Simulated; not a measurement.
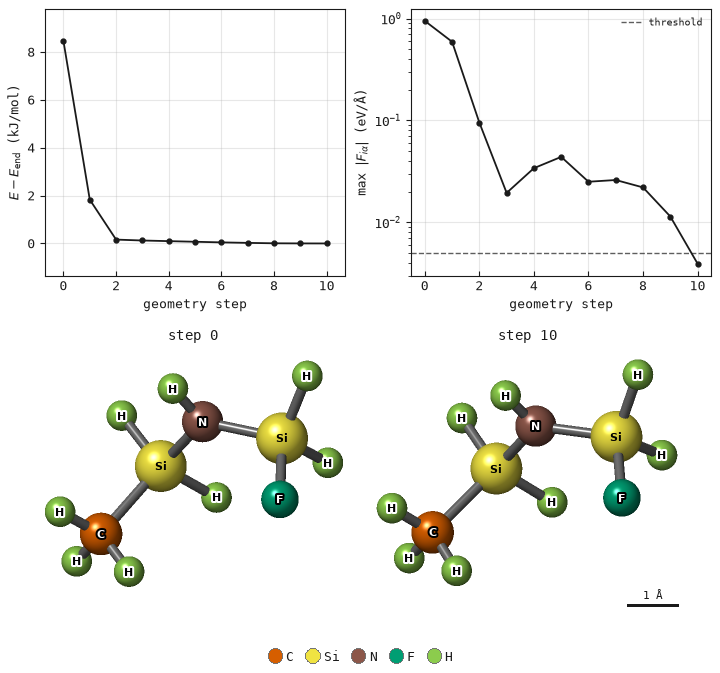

First and last geometry of a relaxation of CH$_{8}$FNSi$_{2}$, with the history of the run. A ball-and-stick model, seen from a free direction.

The start comes from PBE-D4/def2-SVP.

Method: RKS PBE0-D4/def2-TZVP.

The input:
```yaml
crystal:
  periodic: [false, false, false]
  atoms:
    - {symbol: C, position_ang: [-1.771459, 1.051202, 0.519025]}
    - {symbol: Si, position_ang: [0.032346, 0.673362, 0.917092]}
    - {symbol: N, position_ang: [0.578696, -0.872342, 0.256673]}
    - {symbol: Si, position_ang: [1.388900, -1.152986, -1.247574]}
    - {symbol: F, position_ang: [0.345682, -1.229279, -2.518114]}
    - {symbol: H, position_ang: [-1.929886, 1.069223, -0.578456]}
    - {symbol: H, position_ang: [-2.446183, 0.283384, 0.950649]}
    - {symbol: H, position_ang: [-2.069284, 2.037245, 0.932030]}
    - {symbol: H, position_ang: [0.225554, 0.655960, 2.412054]}
    - {symbol: H, position_ang: [0.929663, 1.714855, 0.305897]}
    - {symbol: H, position_ang: [0.214599, -1.710529, 0.722593]}
    - {symbol: H, position_ang: [2.081505, -2.481738, -1.189561]}
    - {symbol: H, position_ang: [2.305267, 0.000345, -1.517109]}
basis:
  gaussian: {orbitals: def2-TZVP}
hamiltonian: {xc: pbe0, dispersion: d4}
relax: {f_tol: 0.005, max_steps: 150}
```

Q: Read the history and describe the run.

A: It converged. The largest move after the best rigid fit is that of F5, 0.19 Å. Largest moves by element: F 0.19 Å, H 0.16 Å, N 0.10 Å, Si 0.07 Å, C 0.06 Å. Near-neighbour distances that change, for instance: Si4–F5 1.646 → 1.604 Å, Si2–N3 1.767 → 1.738 Å, N3–Si4 1.731 → 1.704 Å, C1–Si2 1.885 → 1.864 Å. After 10 geometry steps the energy has fallen by 8.45 kJ/mol. Largest force component: 0.95 eV/Å at the start, 0.0039 eV/Å at the end. The run took of the order of 2.9 core-minutes on a shared host.

```
step  E − E(0), kJ/mol  largest force component, eV/Å
   0              0.00                         0.9484
   1             -6.62                         0.5919
   2             -8.29                         0.0953
   3             -8.33                         0.0195
   4             -8.36                         0.0340
   5             -8.38                         0.0439
   6             -8.41                         0.0250
   7             -8.43                         0.0261
   8             -8.45                         0.0220
   9             -8.45                         0.0114
  10             -8.45                         0.0039
```

Hardware: 4 threads of Arm Neoverse V1. The machine was shared, and the program was a development build.
